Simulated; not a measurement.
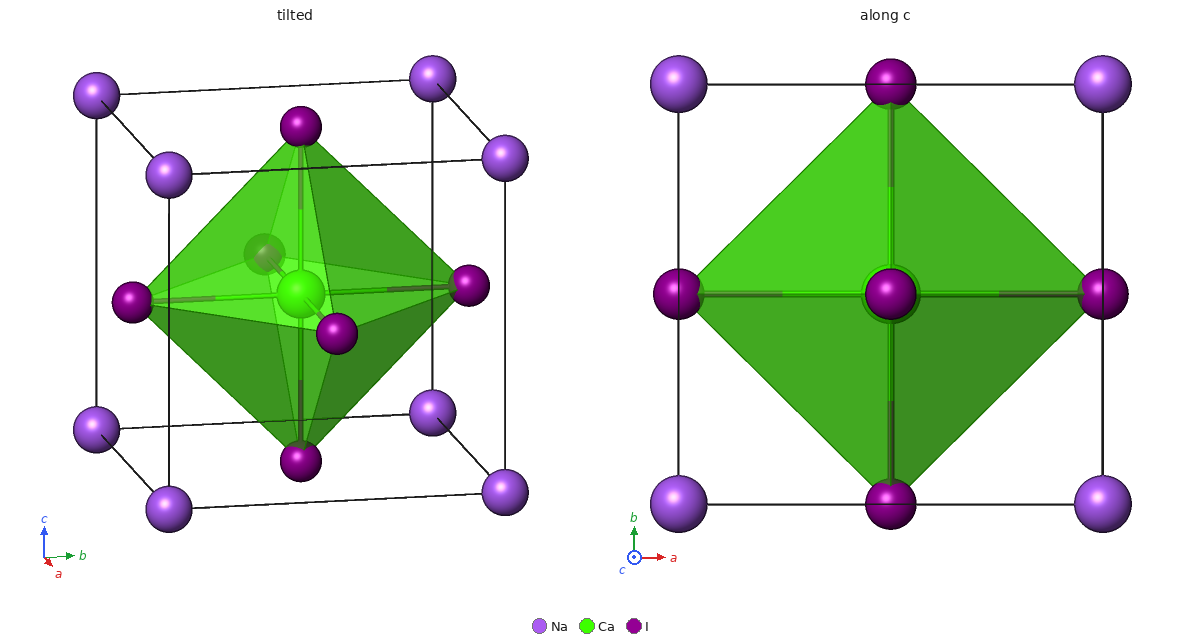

The image is a polyhedral drawing of a crystal, viewed slightly off an axis and along the c axis. One unit cell is framed, with atoms on its boundary repeated.

NaCaI₃, a = 6.187 Å, b = 6.126 Å, c = 6.126 Å, α = 90.00°, β = 90.00°, γ = 90.00°. Strictly the space group is P4/mmm (No. 123, within 0.01 Å). It is a distorted form of a primitive cubic structure, space group Pm-3m (No. 221) within 0.25 Å: cubic perovskite. It derives from a structure type filled with these elements by a generator (whether the compound takes this form wasn't checked). The cell was then strained or its atoms displaced on purpose. It was run through an electronic-structure code as a DFT input.

This one geometry was computed with an electronic-structure code (DFT, plane waves, PAW) at three levels of theory: PBE, r2SCAN and HSE06. It was relaxed with r2SCAN and then strained.

Question: How does the band gap change with the level of theory?

Answer: PBE: a gap of 2.39 eV, indirect; r2SCAN: a gap of 3.07 eV, indirect; HSE06: a gap of 3.33 eV, indirect.

Question: Collect the results in a table.

Answer:
| level | cutoff (eV) | k-mesh of the run's cell | gap (eV) | pressure (GPa) |
| --- | --- | --- | --- | --- |
| PBE | 420 | 4×4×4 | 2.39 | 0.0 |
| r2SCAN | 500 | 4×4×4 | 3.07 | -0.2 |
| HSE06 | 420 | 2×2×2 | 3.33 | 0.0 |

Gaps are taken on the k-mesh, the band path or extra points of each run.

Wall-clock times with 5 atoms in the input: PBE single point, 6.4 s; r2SCAN single point, 12 s; HSE06 single point, 57 s. They ran on 2 threads of Intel Xeon Platinum 8375C (Ice Lake). Launch command: `dft run input.yaml --threads 2 --pin off --max-ram 2211MiB --backend cpu --events-out ev --progress --plain --runs-dir out`. This isn't a like-for-like benchmark. The hosts were shared, and the program was a development build.
